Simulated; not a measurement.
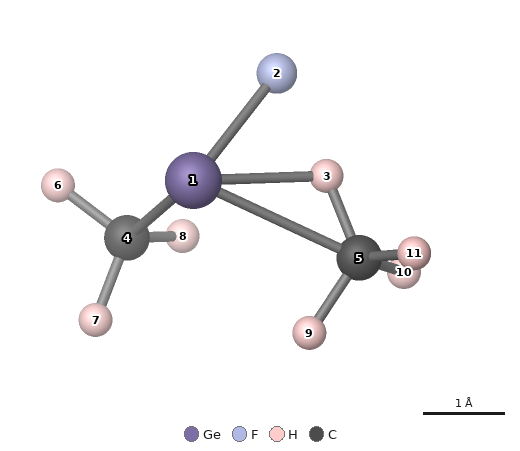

C$_{2}$H$_{7}$FGe (started from a transition state, displaced along its imaginary mode), before the relaxation. The picture is a ball-and-stick view, seen at a tilt.

The calculation used RKS PBE0-D4/def2-TZVP.

Input file:
```yaml
crystal:
  periodic: [false, false, false]
  atoms:
    - {symbol: Ge, position_ang: [-1.008323, -0.349596, 0.846114]}
    - {symbol: F, position_ang: [-0.205213, -1.941147, 0.170643]}
    - {symbol: H, position_ang: [-0.375396, -0.862716, -0.741076]}
    - {symbol: C, position_ang: [0.722298, 0.445950, 1.425443]}
    - {symbol: C, position_ang: [-0.567706, 0.024499, -1.386933]}
    - {symbol: H, position_ang: [0.940802, 0.023884, 2.410736]}
    - {symbol: H, position_ang: [0.654920, 1.530637, 1.543827]}
    - {symbol: H, position_ang: [1.542030, 0.199741, 0.751851]}
    - {symbol: H, position_ang: [-0.619157, 1.083110, -1.026314]}
    - {symbol: H, position_ang: [0.357435, -0.002054, -1.982915]}
    - {symbol: H, position_ang: [-1.441789, -0.152307, -2.011275]}
basis:
  gaussian: {orbitals: def2-TZVP}
hamiltonian: {xc: pbe0, dispersion: d4}
relax: {f_tol: 0.005, max_steps: 200}
```

Launched with:
```bash
dft run in.yaml --threads 8 --pin off --events-out ev --progress --plain --max-ram 19148MiB
```

What does the optimiser find from here?

Answer. The largest move after the best rigid fit is that of F2, 1.00 Å. By element the largest moves are F 1.00 Å, H 0.96 Å, Ge 0.63 Å, C 0.40 Å. Some distances before and after: Ge1–H3 1.784 → 3.011 Å, Ge1–C5 2.307 → 3.314 Å, Ge1–F2 1.906 → 1.770 Å, C5–H9 1.120 → 1.094 Å. Bonds break, among them: Ge1–C5 (2.31 → 3.31 Å), Ge1–H3 (1.78 → 3.01 Å). Bond angles that change, for instance: H3–C5–H9 125.0° → 110.4°, H3–C5–H10 98.6° → 109.9°, H9–C5–H10 103.6° → 109.6°. After 37 accepted moves (44 points after the start) the energy has fallen by 114.9 kJ/mol. Largest force component: 2 eV/Å at the start, 0.0049 eV/Å at the end. The line search rejected the trial steps at points 15, 17, 23, 26, 32, 33, 43 of the run, counted from 0. The forces were under the threshold at step 34 (counted from 0), but the run went on from there. The run took 64 s on 8 threads of Arm Neoverse V1, with other jobs on the host.

History of the run:

```csv
step,"E − E(0), kJ/mol","largest force component, eV/Å",note
0,0.00,1.9600,
1,-36.08,1.2260,
2,-79.90,0.9895,
3,-101.75,0.4128,
4,-110.93,0.3810,
5,-113.23,0.1686,
6,-113.83,0.1000,
7,-114.04,0.0625,
8,-114.14,0.1365,
9,-114.20,0.0280,
10,-114.22,0.0097,
12,-114.24,0.0118,
14,-114.25,0.0082,
15,-114.24,0.0514,rejected
17,-114.16,0.1385,rejected
19,-114.26,0.0410,
21,-114.33,0.0424,
23,-113.69,0.4373,rejected
24,-114.38,0.0316,
26,-114.22,0.2811,rejected
28,-114.54,0.0383,
30,-114.68,0.0474,
31,-114.72,0.0061,
33,-114.71,0.0890,rejected
35,-114.76,0.0844,
37,-114.80,0.0085,
39,-114.83,0.0614,
40,-114.85,0.0196,
42,-114.85,0.0039,
44,-114.86,0.0049,
```

Final geometry:

```xyz
11

Ge   -0.9880   -0.3651    1.4744
F    -0.4722   -2.0228    1.1312
H    -0.3702   -0.9099   -1.4217
C     0.8463    0.3852    1.5540
C    -0.5942    0.0943   -1.7835
H     1.2867    0.0760    2.5100
H     0.8528    1.4763    1.5101
H     1.4683   -0.0276    0.7566
H    -1.3867    0.5484   -1.1818
H     0.3011    0.7132   -1.7355
H    -0.9439    0.0318   -2.8137
```

After the run, drawn alike:

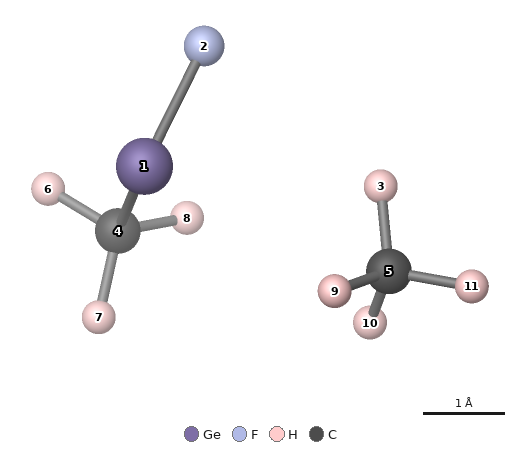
